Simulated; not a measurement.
## Run report: BNH₂ (charge +1), geometry relaxation

The run: geometry relaxation of BNH₂, charge +1, multiplicity 2. Method and program: UKS PBE-D4/def2-SVP.

The geometry comes from this level: GFN2-xTB.

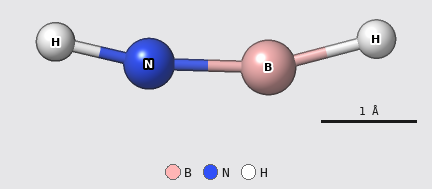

**Figure 1.** The starting structure (ball-and-stick view, seen on its broad side). Bond lengths as drawn: B–H 1.18 Å, B–N 1.26 Å and H–N 1.01 Å.

## Input
```yaml
crystal:
  periodic: [false, false, false]
  atoms:
    - { symbol: B, position_ang: [0.69945, -0.00388, -0.02334] }
    - { symbol: "N", position_ang: [-0.55739, -0.01284, 0.05125] }
    - { symbol: H, position_ang: [1.80478, 0.1509, -0.39273] }
    - { symbol: H, position_ang: [-1.56119, 0.06912, -0.06916] }
magnetization:
  spin_polarized: true
  initial_magnetization: 1
total_charge: 1
basis:
  gaussian: { orbitals: def2-SVP }
hamiltonian:
  xc: pbe
  dispersion: d4
relax:
  f_tol: 0.03
  max_steps: 200
```

Machine: 2 threads of Oxide Virtual Turin-like (Zen 5), 32 GiB of memory available, shared host.

Run as:
```bash
dft run input.yaml --threads 2 --pin off --max-ram 5120MiB --backend cpu --events-out ev --progress --plain --runs-dir out
```

## Output
```
The last accepted step is kept in [file] (removed where the run ends without a failure and the disk answers)
Engine: dft, x86_64-unknown-linux-gnu
Functional definition: PBE
  parameter kappa = 0.804
  parameter beta = 0.06672455060314922
  exchange = pbe_x(kappa = kappa, mu = beta*pi^2/3)
  correlation = pbe_c(beta = beta)
442 factors; their error is unknown
mean field evaluation 1: about -2153.5338 eV, gradient 7.5e1 eV
mean field evaluation 2: about -2024.7525 eV, gradient 1.3e2 eV
mean field evaluation 4: about -2176.8808 eV, gradient 3.1e1 eV
mean field evaluation 8: about -2182.6563 eV, gradient 6.1e-2 eV
mean field evaluation 16: about -2182.6412 eV, gradient 4.5e-4 eV
mean field evaluation 32: about -2182.6412 eV, gradient 9.5e-6 eV
mean field -2182.64120796 eV, -80.2105849452 hartree, gradient 6.3e-8 eV, S^2 0.753186; 3 other end points of the search recorded, 0 dependent functions left out
the calculation of the forces begins
reference -2182.64123394 eV, -80.2105859001 hartree; 7, 6 occupied and 31, 32 virtual orbitals, 442 factors
relax step   1: F+E_penalty+E_count = -2182.66221622 eV  Δ(F+E_penalty+E_count) = +0.000e0 eV  max|allowed force component| = 3.795e0 eV/Å  Δτ_max = 0.0000 Å  (163 SCF iters, accepted)
these checks for a lower state are left out or cut short: starts, cluster_reference, orbital_swaps, neighbouring_geometries, increment
442 factors; their error is unknown
mean field evaluation 64: about -2182.7830 eV, gradient 2.7e0 eV
mean field -2182.80409625 eV, -80.2165709795 hartree, gradient 7.6e-9 eV, S^2 0.753324; 0 other end points of the search recorded, 0 dependent functions left out
the calculation of the forces begins
reference -2182.80412250 eV, -80.2165719439 hartree; 7, 6 occupied and 31, 32 virtual orbitals, 442 factors
relax step   2: F+E_penalty+E_count = -2182.82501946 eV  Δ(F+E_penalty+E_count) = -1.628e-1 eV  max|allowed force component| = 5.588e-1 eV/Å  Δτ_max = 0.0546 Å  (95 SCF iters, accepted)
these checks for a lower state are left out or cut short: starts, cluster_reference, orbital_swaps, neighbouring_geometries, increment
442 factors; their error is unknown
mean field evaluation 96: about -2182.8427 eV, gradient 2.7e-5 eV
mean field -2182.84273151 eV, -80.2179907992 hartree, gradient 1.1e-6 eV, S^2 0.753318; 0 other end points of the search recorded, 0 dependent functions left out
the calculation of the forces begins
reference -2182.84275789 eV, -80.2179917686 hartree; 7, 6 occupied and 31, 32 virtual orbitals, 442 factors
relax step   3: F+E_penalty+E_count = -2182.86360854 eV  Δ(F+E_penalty+E_count) = -3.859e-2 eV  max|allowed force component| = 2.147e-1 eV/Å  Δτ_max = 0.0492 Å  (101 SCF iters, accepted)
these checks for a lower state are left out or cut short: starts, cluster_reference, orbital_swaps, neighbouring_geometries, increment
442 factors; their error is unknown
mean field evaluation 128: about -2182.8688 eV, gradient 3.4e-5 eV
mean field -2182.86880427 eV, -80.2189489555 hartree, gradient 2.8e-6 eV, S^2 0.753125; 0 other end points of the search recorded, 0 dependent functions left out
the calculation of the forces begins
reference -2182.86883043 eV, -80.2189499167 hartree; 7, 6 occupied and 31, 32 virtual orbitals, 442 factors
relax step   4: F+E_penalty+E_count = -2182.88968857 eV  Δ(F+E_penalty+E_count) = -2.608e-2 eV  max|allowed force component| = 1.596e-1 eV/Å  Δτ_max = 0.0885 Å  (118 SCF iters, accepted)
these checks for a lower state are left out or cut short: starts, cluster_reference, orbital_swaps, neighbouring_geometries, increment
442 factors; their error is unknown
mean field evaluation 160: about -2182.8727 eV, gradient 1.6e-2 eV
mean field -2182.87272498 eV, -80.2190930389 hartree, gradient 1.1e-10 eV, S^2 0.753141; 0 other end points of the search recorded, 0 dependent functions left out
the calculation of the forces begins
reference -2182.87275127 eV, -80.2190940048 hartree; 7, 6 occupied and 31, 32 virtual orbitals, 442 factors
relax step   5: F+E_penalty+E_count = -2182.89360393 eV  Δ(F+E_penalty+E_count) = -3.915e-3 eV  max|allowed force component| = 7.308e-2 eV/Å  Δτ_max = 0.0327 Å  (187 SCF iters, accepted)
these checks for a lower state are left out or cut short: starts, cluster_reference, orbital_swaps, neighbouring_geometries, increment
442 factors; their error is unknown
mean field evaluation 192: about -2182.8669 eV, gradient 1.1e0 eV
mean field -2182.87310448 eV, -80.2191069850 hartree, gradient 5.7e-12 eV, S^2 0.753135; 0 other end points of the search recorded, 0 dependent functions left out
the calculation of the forces begins
reference -2182.87313063 eV, -80.2191079459 hartree; 7, 6 occupied and 31, 32 virtual orbitals, 442 factors
relax step   6: F+E_penalty+E_count = -2182.89398435 eV  Δ(F+E_penalty+E_count) = -3.804e-4 eV  max|allowed force component| = 9.827e-3 eV/Å  Δτ_max = 0.0098 Å  (231 SCF iters, accepted)
442 factors; their error is unknown
mean field evaluation 224: about -2182.8731 eV, gradient 1.6e-3 eV
mean field evaluation 256: about -2182.8731 eV, gradient 1.9e-4 eV
mean field evaluation 288: about -2182.8719 eV, gradient 4.6e-1 eV
```

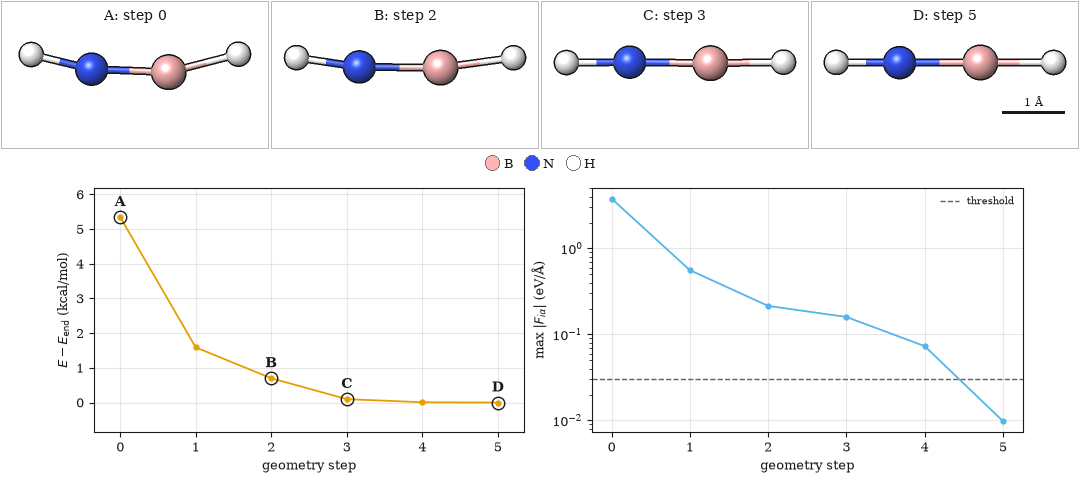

**Figure 2.** Frames of the relaxation (ball-and-stick view, seen at a tilt) above the curves, on which the letters mark them (the first geometry is step 0 here and step 1 in the log).

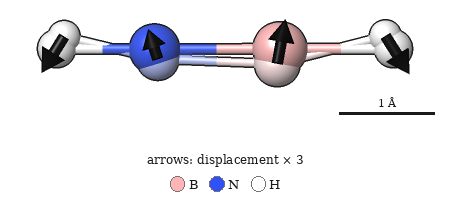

**Figure 3.** Start (faint) and end (solid) with the displacements as black arrows, magnified 3 times (ball-and-stick view, seen at a tilt). The two geometries are laid on each other by the best rigid fit. Over 5 geometry steps the energy falls by 5.34 kcal/mol. Largest force component: 3.8 eV/Å at the start, 0.0098 eV/Å at the end. The largest moves after the best rigid fit, 0.16 Å, are those of B1 and H3. Largest moves by element: B 0.16 Å, H 0.16 Å, N 0.11 Å. Among the contacts that change: B1–N2 1.259 → 1.320 Å, B1–H3 1.176 → 1.195 Å, N2–H4 1.014 → 1.032 Å. Among the angles that change: N2–B1–H3 163.3° → 179.7°, B1–N2–H4 168.6° → 179.5°. (Atoms are counted from 1 in the order of the input.)

```
mean field -2182.87310448 eV, -80.2191069850 hartree, gradient 6.9e-12 eV, S^2 0.753135; 4 other end points of the search recorded, 0 dependent functions left out
the calculation of the forces begins
reference -2182.87313063 eV, -80.2191079459 hartree; 7, 6 occupied and 31, 32 virtual orbitals, 442 factors
Total energy: -2182.89401050 eV, -80.2198752672 hartree
Atom 0 at     0.712839     0.066256    -0.168403 Å, force    -0.004358    -0.007489     0.008031 eV/Å
Atom 1 at    -0.601087     0.031060    -0.041702 Å, force     0.009827     0.007929    -0.004848 eV/Å
Atom 2 at     1.902124     0.094142    -0.279027 Å, force    -0.000011     0.002645    -0.003908 eV/Å
Atom 3 at    -1.628226     0.011841     0.055153 Å, force    -0.005458    -0.003085     0.000724 eV/Å
Dipole moment:     0.018844     0.003264    -0.003009 e Å
```

## Trajectory as extended XYZ (Å, eV, eV/Å), 6 frames, from step=1 to step=6
```
4
Properties=species:S:1:pos:R:3:forces:R:3 step=1 energy=-2182.66222
B     0.6995   -0.0039   -0.0233    3.7949   0.1565  -0.4933
N    -0.5574   -0.0128    0.0512   -3.6058  -0.0153   0.1946
H     1.8048    0.1509   -0.3927    0.6124  -0.0802   0.1371
H    -1.5612    0.0691   -0.0692   -0.8015  -0.0610   0.1616
4
Properties=species:S:1:pos:R:3:forces:R:3 step=2 energy=-2182.82502
B     0.7201    0.0091   -0.0485    0.5588   0.1671  -0.3715
N    -0.5848   -0.0087    0.0409   -0.5532   0.0344  -0.0446
H     1.8569    0.1425   -0.3786    0.2036  -0.1148   0.2290
H    -1.6065    0.0604   -0.0478   -0.2093  -0.0867   0.1871
4
Properties=species:S:1:pos:R:3:forces:R:3 step=3 energy=-2182.86361
B     0.7230    0.0313   -0.0904   -0.2147   0.1134  -0.2034
N    -0.5977   -0.0007    0.0209    0.1757   0.0597  -0.1533
H     1.8923    0.1265   -0.3486   -0.0981  -0.0970   0.1965
H    -1.6319    0.0463   -0.0159    0.1371  -0.0761   0.1601
4
Properties=species:S:1:pos:R:3:forces:R:3 step=4 energy=-2182.88969
B     0.7125    0.0892   -0.1566    0.0926  -0.1511  -0.0668
N    -0.5991    0.0058   -0.0476   -0.1596   0.0931   0.0452
H     1.8988    0.0862   -0.2849    0.0420   0.0764   0.0262
H    -1.6265    0.0222    0.0550    0.0251  -0.0184  -0.0046
4
Properties=species:S:1:pos:R:3:forces:R:3 step=5 energy=-2182.89360
B     0.7130    0.0592   -0.1697   -0.0352   0.0220   0.0119
N    -0.6016    0.0212   -0.0420    0.0731   0.0169  -0.0080
H     1.9026    0.1017   -0.2781   -0.0144  -0.0202  -0.0040
H    -1.6284    0.0212    0.0559   -0.0235  -0.0187   0.0001
4
Properties=species:S:1:pos:R:3:forces:R:3 step=6 energy=-2182.89398
B     0.7128    0.0663   -0.1684   -0.0044  -0.0075   0.0080
N    -0.6011    0.0311   -0.0417    0.0098   0.0079  -0.0048
H     1.9021    0.0941   -0.2790    0.0000   0.0026  -0.0039
H    -1.6282    0.0118    0.0552   -0.0055  -0.0031   0.0007
```

## Results in brief

```csv
quantity,value
outcome,converged
total energy,−2182.8940 eV
mean-field energy,−2182.8731 eV
⟨S²⟩,0.753
SCF solution under orbital rotations,stable
largest force (length of the vector) at the end,0.014 eV/Å
wall time,23 s (CPU time 43 s)
peak memory,0.12 GiB
```
